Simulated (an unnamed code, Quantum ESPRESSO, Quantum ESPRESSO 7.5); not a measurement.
## puckered SnS, 1 layer: biaxial strain by an ASE script

Wanted: deformation of the bands of puckered SnS, 1 layer, driven from Python.

Method: plane-wave DFT, PBE, GBRV ultrasoft pseudopotentials (geometry by the unnamed code with PAW datasets; geometry under PBE), in Quantum ESPRESSO 7.5.

### Step 1. The starting structure

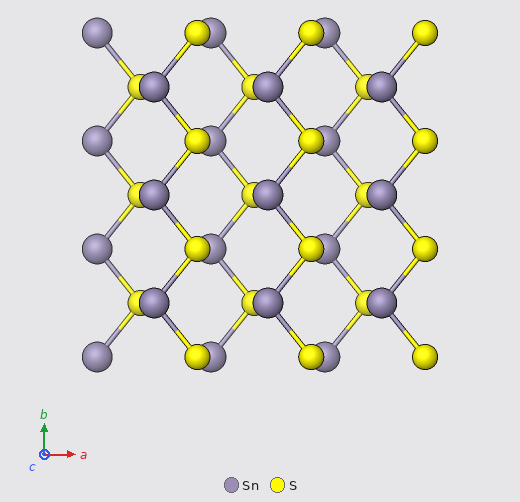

The cell as given, from above (tin purple, sulfur yellow). 3×3×1 cells are drawn. Some periodic images of atoms are drawn too.

The cell holds 4 atoms: 2 Sn and 2 S. Its edges and angles: a = 4.300 Å, b = 4.080 Å, c = 17.638 Å, α = 90.0°, β = 90.0°, γ = 90.0°. It derives from SnS. Vacuum lies along c.

### Step 2. Geometry from the unnamed code

A relaxation in the unnamed code fixes the structure of this slab for the runs on it.

File input.yaml:

```yaml
crystal:
  lattice:
    - [4.3, 0.0, 0.0]
    - [0.0, 4.08, 0.0]
    - [0.0, 0.0, 17.6376]
  atoms:
    - { symbol: Sn, position: [0.06, 0.0, 0.4252279222] }
    - { symbol: S, position: [0.44, 0.5, 0.4308976278] }
    - { symbol: S, position: [0.94, 0.0, 0.5691023722] }
    - { symbol: Sn, position: [0.56, 0.5, 0.5747720778] }
kpoints:
  mp_grid: { grid: [8, 8, 1] }
hamiltonian:
  xc: pbe
scf:
  occupations: { method: fermi_dirac, width: 0.05 }
  convergence: { dr2_threshold: 1.0e-08 }
efield:
  axis: 3
  dipole_correction: true
  ramp_position: 0.97
  ramp_width: 0.04
relax:
  f_tol: 0.01
  cell: { fix: [c, alpha, beta] }
output:
  write_potential: true
  write_density: true
  volumetric_format: npy
```

Launch:

```bash
$ dft run input.yaml --threads 2 --pin off --max-ram 4096MiB --backend cpu --events-out ev --progress --plain --runs-dir out
```

Numbers of over 12 decimals in the logs are rounded to 6 here.

The program printed:

```text
Warning: relax.cell: scf.convergence.dr2_threshold = 1e-8 eV is looser than the 4e-10 eV advised for a relaxation that steers and ends on the stress (1e-10 eV for each atom of the cell: 4). What an SCF threshold leaves in a stress goes as its square root, and in the free energy as the threshold itself, and one threshold admits the most on a small cell: [figures from the program's tests cut] Set scf.convergence.dr2_threshold to 4e-10 eV or tighter. The threshold is an SCF's pass mark: one that does not reach it within its budget of iterations ends unconverged, or closes short of it on a stop that the run arms, and scf.convergence.dr2_threshold's page says what that costs each kind of run
Engine: dft, x86_64-unknown-linux-gnu
Pseudopotentials: kind: paw
Pseudopotential: Sn, paw, valence charge 14, recommended cutoff 420 eV (normal), Sn.paw
Pseudopotential: S, paw, valence charge 6, recommended cutoff 420 eV (normal), S.paw
Functional definition: PBE
  parameter kappa = 0.804
  parameter beta = 0.066725
  exchange = pbe_x(kappa = kappa, mu = beta*pi^2/3)
  correlation = pbe_c(beta = beta)
Crystal: 4 atoms, lattice volume = 309.434 Å³
Basis set: ecut = 420 eV, 6029 PW (Γ), exchange–correlation on 60×60×240 points (8 copies of the dense FFT grid, shifted against one another)
Bands: 24, of which v1, the nominal top of the filled ones, is band 20 counted from 1 (19 counted from 0)
Symmetry: 2 space group operations
k-points: 25 of 64 (time reversal used)
Non-local potential: Sn, projectors of the file, l = 0: 2, l = 1: 2, l = 2: 2, l = 3: 2
Non-local potential: S, projectors of the file, l = 0: 2, l = 1: 2, l = 2: 2
PAW form: soft (Blöchl's): semilocal exchange-correlation on the pseudo side does not see the compensation charge
PAW one-centre angular grid: Sn, 590 points (default); XC on 64 Gauss nodes
PAW one-centre angular grid: S, 110 points (default); XC on 64 Gauss nodes
Initial density: superposition of atomic densities (neutral atoms: chi_scale 0, normalization atom), corrected by the library's trained network
Initial wavefunctions: pseudopotential atomic-orbital guess
Functional: x = pbe(κ = 0.804, μ = 0.219515), c = pbe(β = 0.066725)
SCF iter   1: F=—  HF=-13854.040880 eV  |F-HF|=—  |Δ(HF+E_count)|=         —  Δρ=1.28e-3  dr2=9.15e-3  ethr=1.77e-3  p=-0.000 e·Å  D=-1.48e-4 V/Å  ΔV_dip=0.00 eV  dr2_dipole=1.90e-7  V_vac-E_F(+/−)=4.05/4.05 eV  ⟨swp⟩=7.4  Hψ=3122  notcnv=0
efield: sawtooth ramp at fractional position 0.9700 (set: `efield.ramp_position`, or a place that a band, a saddle search or an elastic batch's reference lends), width 0.0400; the density the first Hamiltonian is built on has a dipole p = -0.000 e·Å; the dipole correction subtracts the counter field D = -1.48e-4 V/Å, which shifts the + side's vacuum level by +0.00 eV against the − side's; the planar-averaged density in the ramp window peaks in size at 1.6e-5 e/Å³
preconditioner: auto → Resta (q_TF=auto, 1.940 Å⁻¹)  ε∞=1.7  [insulator: Δε(μ)=1.508 eV  Ē_g=16.168 eV  σ=0.050 eV  W_gap=1.00  n_scr=38 (ndim 8)  ℏωp=13.4 eV  f_vac=0.623  D(μ)=0.00/eV (n_scr^D=0)  ε∞_Penn≈1.7  vacuum switching on, ρ_ref=1.9e-2 e/Å³]
SCF iter   2: F=—  HF=-13854.039552 eV  |F-HF|=—  |Δ(HF+E_count)|=   1.33e-3  Δρ=6.00e-4  dr2=1.59e-3  ethr=2.29e-5  p=0.000 e·Å  D=2.69e-5 V/Å  ΔV_dip=-0.00 eV  dr2_dipole=2.84e-7  V_vac-E_F(+/−)=4.03/4.03 eV  ⟨swp⟩=2.0  Hψ=1392  notcnv=0
SCF iter   3: F=—  HF=-13854.039520 eV  |F-HF|=—  |Δ(HF+E_count)|=   3.16e-5  Δρ=2.62e-4  dr2=2.55e-4  ethr=3.98e-6  p=-0.000 e·Å  D=-1.40e-4 V/Å  ΔV_dip=0.00 eV  dr2_dipole=8.89e-7  V_vac-E_F(+/−)=4.00/3.99 eV  ⟨swp⟩=3.0  Hψ=1108  notcnv=0
SCF iter   4: F=—  HF=-13854.039675 eV  |F-HF|=—  |Δ(HF+E_count)|=   1.55e-4  Δρ=7.19e-5  dr2=3.52e-5  ethr=6.37e-7  p=0.001 e·Å  D=3.14e-4 V/Å  ΔV_dip=-0.01 eV  dr2_dipole=6.07e-6  V_vac-E_F(+/−)=3.98/3.99 eV  ⟨swp⟩=3.0  Hψ=1108  notcnv=0
SCF iter   5: F=—  HF=-13854.039773 eV  |F-HF|=—  |Δ(HF+E_count)|=   9.77e-5  Δρ=4.69e-5  dr2=4.04e-5  ethr=8.80e-8  p=-0.001 e·Å  D=-4.77e-4 V/Å  ΔV_dip=0.01 eV  dr2_dipole=1.35e-5  V_vac-E_F(+/−)=3.98/3.97 eV  ⟨swp⟩=3.0  Hψ=1134  notcnv=0
SCF iter   6: F=—  HF=-13854.039770 eV  |F-HF|=—  |Δ(HF+E_count)|=   3.17e-6  Δρ=2.11e-5  dr2=3.52e-6  ethr=8.80e-8  p=0.000 e·Å  D=1.20e-4 V/Å  ΔV_dip=-0.00 eV  dr2_dipole=8.45e-7  V_vac-E_F(+/−)=3.98/3.98 eV  ⟨swp⟩=2.0  Hψ=713  notcnv=0
SCF iter   7: F=—  HF=-13854.039788 eV  |F-HF|=—  |Δ(HF+E_count)|=   1.81e-5  Δρ=6.13e-6  dr2=1.28e-7  ethr=8.80e-9  p=0.000 e·Å  D=1.19e-5 V/Å  ΔV_dip=-0.00 eV  dr2_dipole=6.83e-9  V_vac-E_F(+/−)=3.98/3.98 eV  ⟨swp⟩=2.0  Hψ=755  notcnv=0
SCF iter   8: F=—  HF=-13854.039788 eV  |F-HF|=—  |Δ(HF+E_count)|=   1.02e-7  Δρ=1.72e-6  dr2=1.09e-8  ethr=3.21e-10  p=0.000 e·Å  D=2.03e-6 V/Å  ΔV_dip=-0.00 eV  dr2_dipole=2.86e-10  V_vac-E_F(+/−)=3.98/3.98 eV  ⟨swp⟩=2.2  Hψ=847  notcnv=0
SCF iter   9: F=-13854.039788 eV  HF=-13854.039788 eV  |F-HF|=5.60e-10  |Δ(HF+E_count)|=   1.48e-8  Δρ=3.18e-7  dr2=3.23e-10  ethr=2.50e-11  p=-0.000 e·Å  D=-8.01e-9 V/Å  ΔV_dip=0.00 eV  dr2_dipole=4.32e-12  V_vac-E_F(+/−)=3.98/3.98 eV  ⟨swp⟩=8.9  Hψ=4022  notcnv=0
SCF 1 converged in 9 iterations: F = -13854.039788 eV  dr2 = 3.23e-10
  greatest PAW one-centre occupation: 0.992 electrons in one spin orbital (limit 2), on the Sn atom at site 3 (counted from 0), in its partial waves of l = 2
relax step   1: F+E_penalty+E_count = -13854.03978771 eV  Δ(F+E_penalty+E_count) = +0.000e0 eV  max|allowed force component| = 6.445e-1 eV/Å  Δτ_max = 0.0000 Å  P = +1.106 GPa  Ω = 309.434 Å³  fix = [c, alpha, beta]  reactions: c +0.654 GPa; beta -0.000 GPa/rad  (9 SCF iters, accepted)
Crystal: 4 atoms, lattice volume = 313.816 Å³
Basis set: ecut = 420 eV, 6101 PW (Γ), exchange–correlation on 60×60×240 points (8 copies of the dense FFT grid, shifted against one another)
Initial density: handed on by an earlier stage of this run
Initial wavefunctions: those handed on with the density
iter 1 solved again at ethr=4.31e-4 eV; its pass at ethr=3.10e-3 eV (dr2=1.72e-1 eV) is discarded
SCF iter   1: F=—  HF=-13854.203451 eV  |F-HF|=—  |Δ(HF+E_count)|=         —  Δρ=5.72e-3  dr2=1.74e-1  ethr=4.31e-4  p=-0.000 e·Å  D=-3.47e-8 V/Å  ΔV_dip=0.00 eV  dr2_dipole=2.37e-13  V_vac-E_F(+/−)=4.03/4.03 eV  ⟨swp⟩=1.1  Hψ=4298  notcnv=0
[...]
SCF iter   9: F=-13854.195406 eV  HF=-13854.195406 eV  |F-HF|=2.78e-10  |Δ(HF+E_count)|=   1.27e-9  Δρ=2.70e-7  dr2=4.90e-10  ethr=2.50e-11  p=-0.000 e·Å  D=-2.72e-6 V/Å  ΔV_dip=0.00 eV  dr2_dipole=9.46e-11  V_vac-E_F(+/−)=3.87/3.87 eV  ⟨swp⟩=9.1  Hψ=3909  notcnv=0
SCF 3 converged in 9 iterations: F = -13854.195406 eV  dr2 = 4.90e-10
  greatest PAW one-centre occupation: 0.992 electrons in one spin orbital (limit 2), on the Sn atom at site 0 (counted from 0), in its partial waves of l = 2
relax step   3: F+E_penalty+E_count = -13854.19540586 eV  Δ(F+E_penalty+E_count) = -3.027e-2 eV  max|allowed force component| = 7.557e-2 eV/Å  Δτ_max = 0.0642 Å  P = -0.065 GPa  Ω = 311.292 Å³  energy of the carried Pulay correction = -1.180e-4 eV  fix = [c, alpha, beta]  reactions: c -0.184 GPa; beta +0.000 GPa/rad  (9 SCF iters, accepted)
[...]
relax step   4: F+E_penalty+E_count = -13854.19654624 eV  Δ(F+E_penalty+E_count) = -1.140e-3 eV  max|allowed force component| = 2.060e-2 eV/Å  Δτ_max = 0.0079 Å  P = +0.003 GPa  Ω = 311.003 Å³  energy of the carried Pulay correction = -9.976e-5 eV  fix = [c, alpha, beta]  reactions: c -0.035 GPa; beta -0.000 GPa/rad  (7 SCF iters, accepted)
[...]
relax step   5: F+E_penalty+E_count = -13854.19670152 eV  Δ(F+E_penalty+E_count) = -1.553e-4 eV  max|allowed force component| = 4.547e-3 eV/Å  Δτ_max = 0.0051 Å  P = +0.006 GPa  Ω = 310.977 Å³  energy of the carried Pulay correction = -9.811e-5 eV  fix = [c, alpha, beta]  reactions: c +0.005 GPa; beta -0.000 GPa/rad  (7 SCF iters, accepted)
Initial wavefunctions: pseudopotential atomic-orbital guess (no wavefunctions were taken with the density)
iter 1 solved again at ethr=6.28e-7 eV; its pass at ethr=3.10e-3 eV (dr2=2.51e-4 eV) is discarded
SCF iter   1: F=—  HF=-13854.196738 eV  |F-HF|=—  |Δ(HF+E_count)|=         —  Δρ=4.41e-6  dr2=1.43e-8  ethr=6.28e-7  p=-0.000 e·Å  D=-2.70e-6 V/Å  ΔV_dip=0.00 eV  dr2_dipole=4.35e-10  V_vac-E_F(+/−)=3.89/3.89 eV  ⟨swp⟩=3.8  Hψ=4986  notcnv=0
efield: sawtooth ramp at fractional position 0.9700 (set: `efield.ramp_position`, or a place that a band, a saddle search or an elastic batch's reference lends), width 0.0400; the density the first Hamiltonian is built on has a dipole p = -0.000 e·Å; the dipole correction subtracts the counter field D = -2.70e-6 V/Å, which shifts the + side's vacuum level by +0.00 eV against the − side's; the planar-averaged density in the ramp window peaks in size at 1.4e-7 e/Å³
eigensolver tolerance schedule: the retry pair's looser diagonalisation over-reported the residual by 17577.17 of it (diagonalisation noise at an unbounded share of the residual, at the tolerance the schedule requests for it); recorded, not acted on — ethr = c·dr2/N_el stays at c = 1.0e-1
preconditioner: auto → Resta (q_TF=auto, 1.938 Å⁻¹)  ε∞=1.7  [insulator: Δε(μ)=1.564 eV  Ē_g=15.991 eV  σ=0.050 eV  W_gap=1.00  n_scr=38 (ndim 8)  ℏωp=13.3 eV  f_vac=0.619  D(μ)=0.00/eV (n_scr^D=0)  ε∞_Penn≈1.7  vacuum switching on, ρ_ref=1.9e-2 e/Å³]
SCF iter   2: F=—  HF=-13854.196787 eV  |F-HF|=—  |Δ(HF+E_count)|=   4.86e-5  Δρ=2.20e-6  dr2=7.05e-9  ethr=2.50e-11  p=0.000 e·Å  D=4.25e-6 V/Å  ΔV_dip=-0.00 eV  dr2_dipole=1.06e-9  V_vac-E_F(+/−)=3.89/3.89 eV  ⟨swp⟩=9.7  Hψ=5498  notcnv=0
SCF iter   3: F=-13854.196787 eV  HF=-13854.196787 eV  |F-HF|=2.60e-7  |Δ(HF+E_count)|=   2.68e-7  Δρ=1.34e-6  dr2=4.01e-9  ethr=1.76e-11  p=-0.000 e·Å  D=-4.37e-6 V/Å  ΔV_dip=0.00 eV  dr2_dipole=1.10e-9  V_vac-E_F(+/−)=3.89/3.89 eV  ⟨swp⟩=7.1  Hψ=3774  notcnv=0
SCF 6 converged in 3 iterations: F = -13854.196787 eV  dr2 = 4.01e-9
relax step   6: F+E_penalty+E_count = -13854.19678733 eV  Δ(F+E_penalty+E_count) = -8.580e-5 eV  max|allowed force component| = 4.541e-3 eV/Å  Δτ_max = 0.0000 Å  P = +0.005 GPa  Ω = 310.977 Å³  fix = [c, alpha, beta]  reactions: c +0.004 GPa; beta -0.000 GPa/rad  stress off target by 1.36e-2 GPa on what of the cell is left free  SCF on the basis re-selected at this cell (its energy is not comparable with the rows above)  (3 SCF iters)
basis re-selected at this cell: Δ(F+E_penalty+E_count) = -8.580e-5 eV, ΔP = -0.001 GPa vs the last step (what re-selecting the basis moved, of the pressure what is left beyond the Pulay correction that the steps carried, after the strain that the cell walked since its last selection, with what the two solves' SCF thresholds leave and, on support functions, any second-order correction that the steps lacked; it is no m [...]
WARN: The input density's exchange-correlation potential varies sharply where the density is thin. Do not read a vacuum level from v_tot or v_xc, or from such a field of the output density. On a cell that repeats whose density bears no net charge and no dipole along the vacuum's axis use v_es (v_loc + v_h of the components); under efield.dipole_correction with no amplitude use v_es + v_field, which holds any external [...]
SCF converged after 3 iterations
Free energy (F): -13854.196787 eV
Harris-Foulkes:  -13854.196787 eV  (|F-HF|=2.60e-7)
Internal energy: -13854.196787 eV  (E = F + TS)
E sigma→0 (E₀):  -13854.196787 eV
Entropy (-TS):   -0.000000 eV (-0.000 meV/atom)
Fermi energy:    0.034520 eV
Dipole field:    D = 0.000031 V/Å  (p = 0.000054 e·Å, saw-weighted, corrected)
Work function:   Φ+ = 3.8896 eV   Φ− = 3.8902 eV
Levels:          The Fermi level and band energies are counted from a zero that moves with the ramp; work functions are not
--- Per-component energies (eV) ---
  E_band       = -546.556441
  E_kinetic    = 582.061666
  E_local      = -14707.092318  (includes V_loc(G=0)·N_el)
  E_nonlocal   = -8.471316
  E_hartree    = 7331.814452
  E_xc         = -959.458502
  E_vxc        = -366.135597  (∫ρ·V_xc dr)
  E_paw        = -9467.171852  (= ΣΔE_a)
  E_vpaw       = -710.546808  (= ΣTr[D̂ρ^β])
  E_aug_tail   = 0.000002  (compensation charges beyond the density's cutoff)
  E_efield     = 0.000000  (sawtooth field / dipole correction)
  E_vefield    = -0.000222  (∫n·V_field dr)
  E_ewald      = 3374.121080
  E_smearing   = -0.000000  (= −TS)
  E_closure    = -0.000000  (closes the sum)
  Σ components = -13854.196787   (vs F -13854.196787, Δ=0.00e0)
--- Forces (eV/Å), atoms counted from 1 ---
  atom   1  Sn    -0.00453219    -0.00000000    -0.00195160
  atom   2  S      0.00453454     0.00000000    -0.00083640
  atom   3  S      0.00454280     0.00000000     0.00074919
  atom   4  Sn    -0.00453637    -0.00000000     0.00202752
  max |Σ_I F_I| component: 1.13e-5 eV/Å
--- Stress (GPa, compression-positive) ---
       -0.003116      -0.000000       0.000003
       -0.000000       0.013586       0.000000
        0.000003       0.000000       0.003944
  P = ⅓ Tr σ = 0.0048 GPa (0.048 kbar)
--- Band table (eV; the first three rows and the last of 25) ---
  k-point 0: bands = [... 16 lower, -3.6700, -2.4152, -2.3887, -0.8789, 0.9997, 2.6421, 3.0459, 3.3289]
  k-point 1: bands = [... 16 lower, -3.5382, -2.4246, -2.0694, -0.9615, 1.1244, 2.7742, 2.9253, 3.0688]
  k-point 2: bands = [... 16 lower, -3.2082, -2.3498, -1.5216, -1.2069, 1.4942, 1.6301, 2.5742, 2.8926]
  k-point 24: bands = [... 16 lower, -3.9106, -3.9106, -2.1582, -2.1582, 2.8851, 2.8851, 3.7511, 3.7511]
--- Relaxed structure (5 steps of the walk, 5 accepted, 1 SCFs on fresh bases) ---
  F+E_penalty+E_count = -13854.19678733 eV   max|allowed force component| = 4.541e-3 eV/Å   (the final SCF, on the basis selected at the relaxed cell)
  cell:  # Å, volume = 310.9773 Å³
    - [4.336400, 0.0, 0]
    - [0.0, 4.065930, 0.0]
    - [0, 0.0, 17.6376]
  atoms:
    - { symbol: Sn, position: [0.042460, 0.0, 0.418940] }
    - { symbol: S, position: [0.457539, 0.500000, 0.435540] }
    - { symbol: S, position: [0.957540, 0.0, 0.564460] }
    - { symbol: Sn, position: [0.542460, 0.500000, 0.581060] }
```

It took 24 s on 2 threads of Intel Xeon 6975P-C (Granite Rapids), shared host; peak memory 0.61 GiB; 47 s of CPU time.

Step by step:

| step | energy less that of the first step (eV) | largest force component (eV/Å) | pressure (GPa) | volume (Å³) |
| --- | --- | --- | --- | --- |
| 1 | 0.0000 | 0.6445 | 1.11 | 309.43 |
| 2 | -0.1253 | 0.4100 | -0.62 | 313.82 |
| 3 | -0.1556 | 0.0756 | -0.07 | 311.29 |
| 4 | -0.1568 | 0.0206 | 0.00 | 311.00 |
| 5 | -0.1569 | 0.0045 | 0.01 | 310.98 |
| 6* | -0.1570 | 0.0045 | 0.00 | 310.98 |

Relaxation steps marked * repeat the geometry before them on a plane-wave basis chosen anew for their cell, so energy and pressure can jump there.

Forces are held to the 2 operations that the run works with; a distortion that breaks them can't arise in this run.

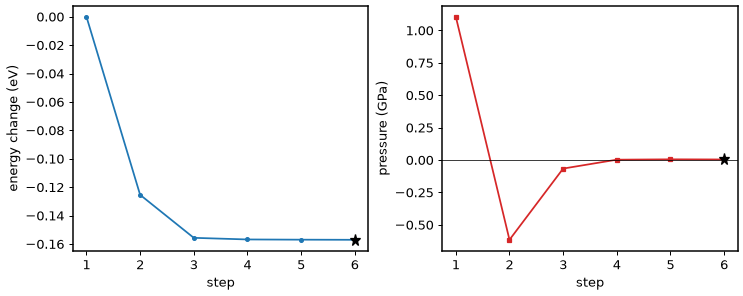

Energy and pressure along the relaxation. Stars mark steps on a basis chosen anew.

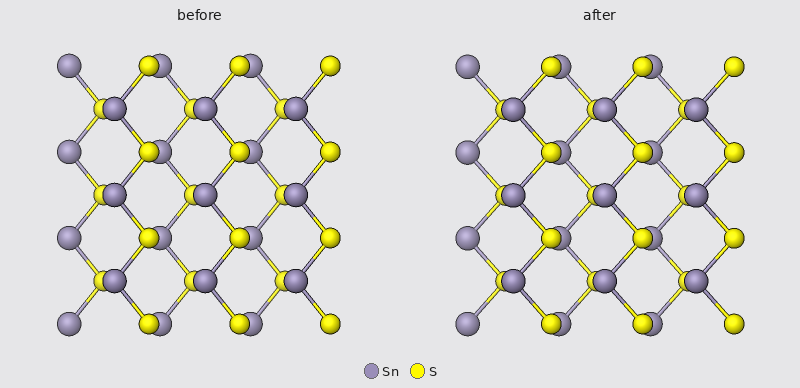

Before and after, at one scale.

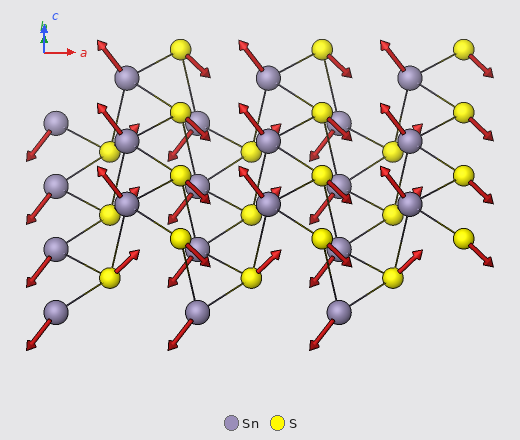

Displacements in the relaxation, exaggerated, measured against the changing cell; the longest in the cell stands for 0.13 Å. 3×3×1 cells are drawn. Some periodic images of atoms are drawn too.

| cell as run | before | after | change |
| --- | --- | --- | --- |
| a (Å) | 4.300 | 4.336 | +0.8 % |
| b (Å) | 4.080 | 4.066 | -0.3 % |

The atoms that moved most (Å, along periodic axes as changes of fractional coordinates times the final cell, across vacuum about the mean position):

| atom | dx | dy | dz | length |
| --- | --- | --- | --- | --- |
| Sn1 | -0.076 | 0.000 | -0.111 | 0.134 |
| Sn4 | -0.076 | 0.000 | 0.111 | 0.134 |
| S3 | 0.076 | 0.000 | -0.082 | 0.112 |
| S2 | 0.076 | 0.000 | 0.082 | 0.112 |

Final coordinates:

```xyz
4
Lattice="4.3364 0.0000 0.0000 0.0000 4.0659 0.0000 0.0000 0.0000 17.6376" Properties=species:S:1:pos:R:3
Sn    0.1841    0.0000    7.3891
S     1.9841    2.0330    7.6819
S     4.1523    0.0000    9.9557
Sn    2.3523    2.0330   10.2485
```

This step gave:

```
free energy                                                      : -13854.1968 eV
Fermi energy                                                     : 0.03452 eV
gap by band count                                                : 1.564 eV
symmetry operations                                              : 2
dipole along the normal                                          : 5.40e-5 e·Å
vacuum level at the upper face over a Fermi level inside the gap : 3.890 eV
vacuum level at the lower face over a Fermi level inside the gap : 3.890 eV
```

[end of part 1 of 2]

[Logs are printed without paths, hosts, clocks, repeated set-up lines and the standing remarks that a program may print on its own settings, such as how far it seeks lower states.]

[Hosts, paths, dates, database ids (printed as entryN), source tags and the programs' standing remarks are cut or masked in the printed files.]

[Maps of the electrostatic potential energy from the unnamed code leave out the sawtooth potential of an applied field or a dipole correction, so their vacuum need not be flat; planar profiles and work functions include it.]
